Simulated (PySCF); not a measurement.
C5H10SSi: NMR shielding calculation

The run: NMR shielding calculation of C5H10SSi. Method and program: GIAO HSE06/pcSseg-1 NMR shielding, non-relativistic, gas phase (PySCF 2.14.0).

The geometry comes from this level: GFN2-xTB. It belongs to a series of runs on one base structure; here: HSE06/pcSseg-1; grid level 1. Figures and captions count atoms from 1; the log counts them from 0 in places.

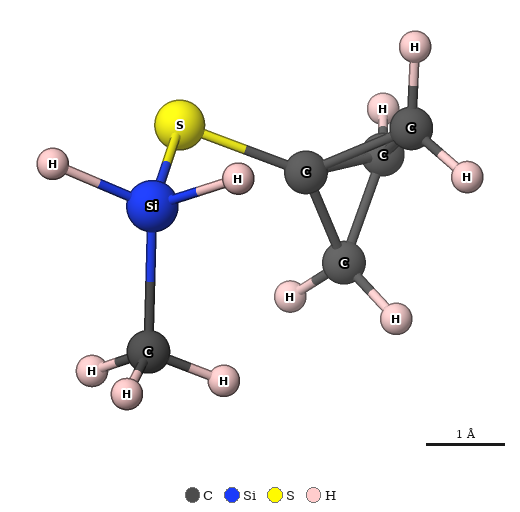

Fig. 1: The structure as given in the input (ball-and-stick view, seen at a tilt). Bond lengths as drawn: C–C 1.49 to 1.50 Å, C–H 1.07 to 1.09 Å, C–S 1.76 Å, C–Si 1.90 Å, H–Si 1.46 Å and S–Si 2.16 Å.

## Input file
```
{"job": {"kind": "nmr", "xc": "HSE06", "basis": "pcSseg-1", "pop": false, "grid": 1}, "charge": 0, "multiplicity": 1}
C      2.346877    -0.790691     0.628978
Si     1.780317     1.016800     0.693377
S     -0.272411     1.108224     1.364657
C     -1.024721     0.279430     0.004548
C     -1.638826     0.810101    -1.256205
C     -2.426184    -0.074861    -0.340698
C     -1.398415    -1.156215    -0.212153
H      1.801006    -1.350131    -0.126809
H      3.404462    -0.860714     0.393285
H      2.183995    -1.285810     1.583301
H      2.484550     1.804072     1.695403
H      1.813650     1.627339    -0.633594
H     -1.893205     1.861996    -1.280848
H     -1.299988     0.416888    -2.209896
H     -3.371302     0.062124     0.136387
H     -1.450738    -1.797293     0.658596
H     -1.046065    -1.659228    -1.108239
```

The first line tells a small driver script what to run in PySCF; the rest is the geometry in Å.

Launched with:
```bash
OMP_NUM_THREADS=1 python <driver script> task.json out
```

## Log
```
final grid: 63352 points
cycle   1  E = -883.6328870466  dE =  9.098e-01  |g| = 4.206e-01  |ddm| = 3.818e+00
cycle   2  E = -883.6163925894  dE =  1.649e-02  |g| = 4.951e-01  |ddm| = 8.798e-01
cycle   3  E = -883.6808832988  dE = -6.449e-02  |g| = 4.560e-02  |ddm| = 5.081e-01
cycle   4  E = -883.6813163479  dE = -4.330e-04  |g| = 2.777e-02  |ddm| = 1.128e-01
cycle   5  E = -883.6815156203  dE = -1.993e-04  |g| = 4.246e-03  |ddm| = 4.037e-02
cycle   6  E = -883.6815195365  dE = -3.916e-06  |g| = 2.073e-03  |ddm| = 7.502e-03
cycle   7  E = -883.6815205570  dE = -1.021e-06  |g| = 4.317e-04  |ddm| = 2.752e-03
cycle   8  E = -883.6815206068  dE = -4.978e-08  |g| = 1.113e-04  |ddm| = 6.603e-04
cycle   9  E = -883.6815206094  dE = -2.601e-09  |g| = 3.928e-05  |ddm| = 1.366e-04
cycle  10  E = -883.6815206098  dE = -3.974e-10  |g| = 8.976e-06  |ddm| = 5.680e-05
converged SCF energy = -883.6815206098

GIAO shielding tensors (ppm)
atom      isotropic    diamagn.    paramagn.     s11        s22        s33       span
  0 C      187.614     253.919     -66.305    175.987    191.401    195.454     19.466
  1 Si     370.762     879.651    -508.890    305.238    396.805    410.242    105.004
  2 S      642.895    1057.737    -414.843    524.988    587.464    816.233    291.246
  3 C      169.752     250.545     -80.793    132.527    179.305    197.425     64.898
  4 C      147.348     252.730    -105.382    122.224    145.846    173.974     51.750
  5 C      176.319     263.281     -86.962    149.536    187.635    191.785     42.249
  6 C      146.204     251.062    -104.858    123.126    145.976    169.512     46.386
  7 H       30.876      33.723      -2.847     25.437     31.098     36.094     10.657
  8 H       31.467      28.430       3.037     26.665     27.675     40.061     13.396
  9 H       31.317      30.698       0.619     26.995     29.151     37.805     10.810
 10 H       26.915      28.793      -1.878     22.649     24.807     33.289     10.641
 11 H       26.646      29.781      -3.135     22.300     25.710     31.928      9.628
 12 H       30.392      31.276      -0.884     25.427     26.314     39.434     14.007
 13 H       31.043      31.493      -0.450     26.190     27.668     39.271     13.081
 14 H       29.644      34.446      -4.802     24.520     26.447     37.966     13.446
 15 H       30.376      31.868      -1.492     25.811     26.493     38.823     13.012
 16 H       31.137      31.511      -0.374     26.940     27.407     39.065     12.125
```

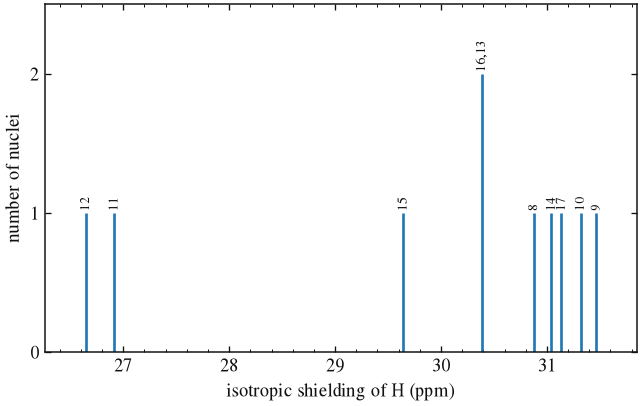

Fig. 2: Isotropic shieldings of the hydrogen nuclei in this fixed geometry, labelled by atom number; shielding grows to the right, so chemical shift grows to the left. The least shielded is H12 (26.6 ppm), the most shielded H9 (31.5 ppm).

## Summary

- outcome: converged
- total energy: −883.681521 hartree
- HOMO: −6.37 eV
- LUMO: 0.33 eV
- dipole moment: 1.38 D
- isotropic shielding, C: 146.2 to 187.6 ppm
- isotropic shielding, Si: 370.8 ppm
- isotropic shielding, S: 642.9 ppm
- isotropic shielding, H: 26.6 to 31.5 ppm
- hardware: 1 CPU thread, shared host
- wall time: 38 s
- peak memory: 1 GiB

## Remarks

Settings chosen away from the usual ones: HSE06/pcSseg-1; grid level 1.

Hardware: one thread of Arm Neoverse V1. The machine was shared with other jobs.
